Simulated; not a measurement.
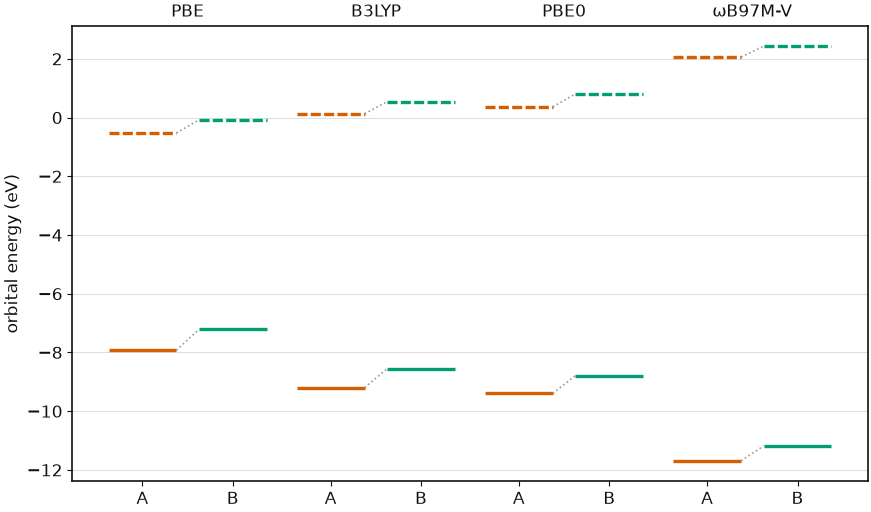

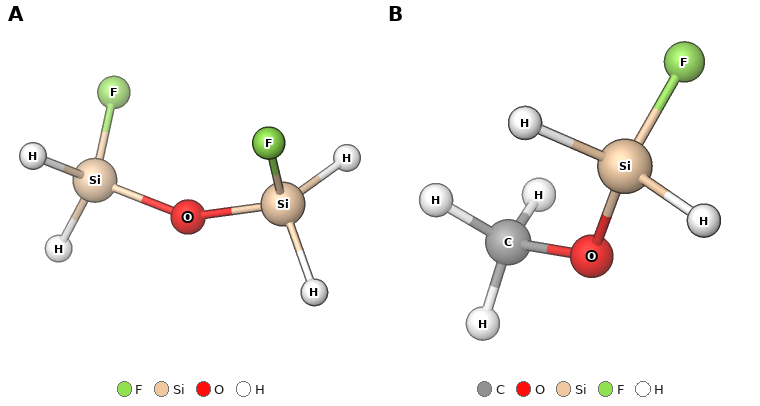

One change: A, Si₂H₄OF₂ (SMILES F[SiH2]O[SiH2]F), becomes B, CH₅FOSi (SMILES CO[SiH2]F). SiH₂F (bound through Si) on O is replaced by CH₃. HOMO (solid) and LUMO (dashed) computed in def2-TZVPP at PBE0-D4/def2-TZVP geometries, both minima by their frequencies, gas phase. Empty levels above zero depend strongly on the basis.

What does the change do to HOMO and LUMO?

Answer. PBE: the HOMO rises by 0.71 eV, the LUMO rises by 0.45 eV, and the separation goes from 7.40 to 7.14 eV. B3LYP: the HOMO rises by 0.65 eV, the LUMO rises by 0.42 eV, and the separation goes from 9.33 to 9.10 eV. PBE0: the HOMO rises by 0.61 eV, the LUMO rises by 0.44 eV, and the separation goes from 9.76 to 9.60 eV. ωB97M-V: the HOMO rises by 0.50 eV, the LUMO rises by 0.36 eV, and the separation goes from 13.75 to 13.61 eV.

Do the functionals agree on the effect?

Answer. They agree on the direction for both levels; the HOMO shift lies between 0.50 and 0.71 eV and the LUMO shift between 0.36 and 0.45 eV, while the separations themselves differ by up to 6.5 eV between functionals.

Caveats: one conformer of each flexible molecule.
